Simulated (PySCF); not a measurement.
P²⁺: atomic calculation

- system: P²⁺, configuration 1s2 2s2 2p6 3s1 3p2, multiplicity 2.
- method: unrestricted MN15, dyall-acv3z, non-relativistic, point nucleus (PySCF)

## Input
```python
from pyscf import gto, scf, dft, mp, cc
import basis_set_exchange as bse
mol = gto.M(atom="P 0 0 0", charge=2, spin=1, symmetry="D2h",
            basis=gto.basis.parse(bse.get_basis("dyall-acv3z", elements=["P"], fmt="nwchem")))
mf = dft.UKS(mol, xc="MN15")
mf.irrep_nelec = {'Ag': (2, 3), 'B1u': (2, 1), 'B2u': (2, 1), 'B3u': (1, 1)}
mf.kernel()
```

The script is an equivalent of what the driver set up; the driver started from orbitals of its own, so the log can be shorter than this script's would be, and it computed the properties (radii, ⟨L²⟩, response) afterwards. It held the occupations shell by shell, which the script's counts by irreducible representation don't always enforce.

Hardware: 1 CPU thread, shared host.

## Log (extracts)
```
damping factor = 0
level_shift factor = 0
DIIS = <class 'pyscf.scf.diis.CDIIS'>
diis_start_cycle = 1
diis_space = 10
diis_damp = 0
SCF conv_tol = 1e-09
SCF conv_tol_grad = None
number electrons alpha = 7  beta = 6
XC functionals = MN15
    H. S. Yu, X. He, S. L. Li, and D. G. Truhlar.,  Chem. Sci. 7, 5032-5051 (2016)
    H. S. Yu, X. He, S. L. Li, and D. G. Truhlar.,  Chem. Sci. 7, 5032-5051 (2016)
cycle= 1 E= -339.813342981613  delta_E= -0.132  |g|= 2.93  |ddm|= 0.189
cycle= 2 E= -339.815302264035  delta_E= -0.00196  |g|= 0.382  |ddm|= 0.0238
cycle= 3 E= -339.815364382897  delta_E= -6.21e-05  |g|= 0.00848  |ddm|= 0.00485
cycle= 4 E= -339.815367917831  delta_E= -3.53e-06  |g|= 0.0017  |ddm|= 0.0016
cycle= 5 E= -339.815368229793  delta_E= -3.12e-07  |g|= 0.000226  |ddm|= 0.000544
cycle= 6 E= -339.815368266554  delta_E= -3.68e-08  |g|= 1.64e-05  |ddm|= 0.000289
cycle= 7 E= -339.81536826675  delta_E= -1.96e-10  |g|= 8.16e-07  |ddm|= 2.14e-05
converged SCF energy = -339.81536826675  <S^2> = 1.7500265  2S+1 = 2.8284459
```

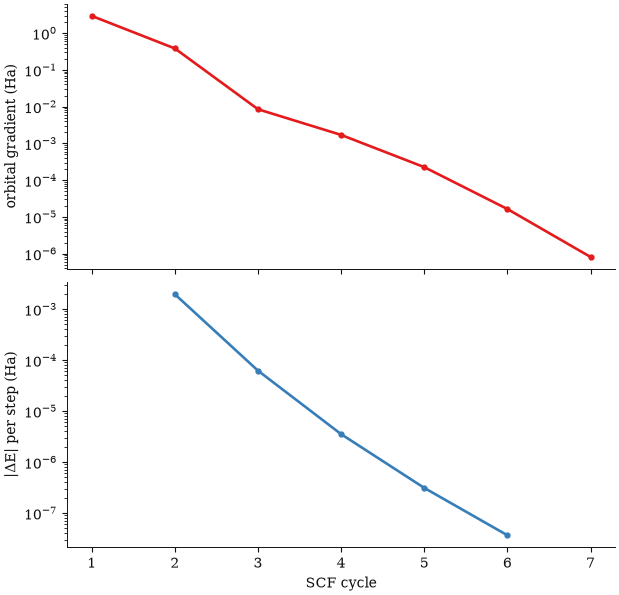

**Figure 1.** Convergence: orbital gradient and change of the energy from step to step (the smallest changes aren't drawn) against the SCF cycle. The residual falls at every step. It goes from 2.9 to 8.2×10⁻⁷ in 7 steps.

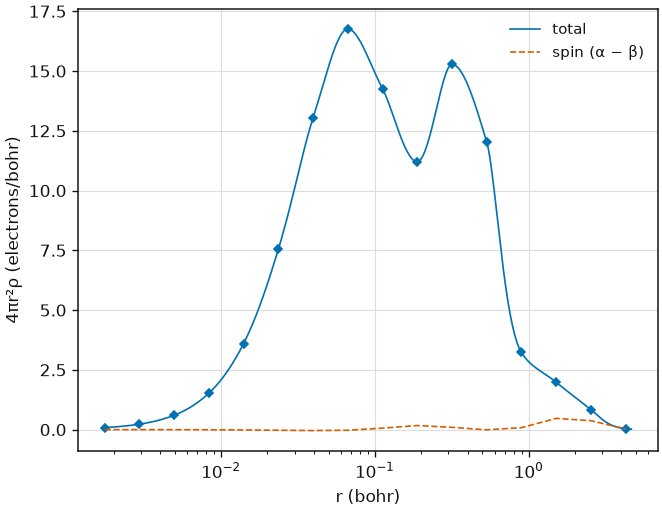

**Figure 2.** Spherically averaged radial density 4πr²ρ of the mean field and its spin part; markers are the stored points, which are sparse, and the line is a monotone interpolation between them. The largest stored value is 16.8 electrons/bohr at r = 0.067 bohr. Root-mean-square radii of the shells: 1s 0.121, 2p 0.540, 2s 0.576, 3s 1.87, 3p 2.09 bohr.

## Results in brief

```
      quantity                  value
       outcome              converged
  total energy    −339.815368 hartree
kinetic energy     339.526140 hartree
          ⟨S²⟩                  1.750
          ⟨L²⟩                   2.02
SCF iterations                      7
      CPU time  3 s (integrals apart)
```

## Notes

The driver held the occupations shell by shell, and empty s levels lie below the filled 3p. This is not the ground configuration of the species. ⟨S²⟩ is 1.75 where a pure state of this multiplicity has 0.75, so the determinant is spin-contaminated.
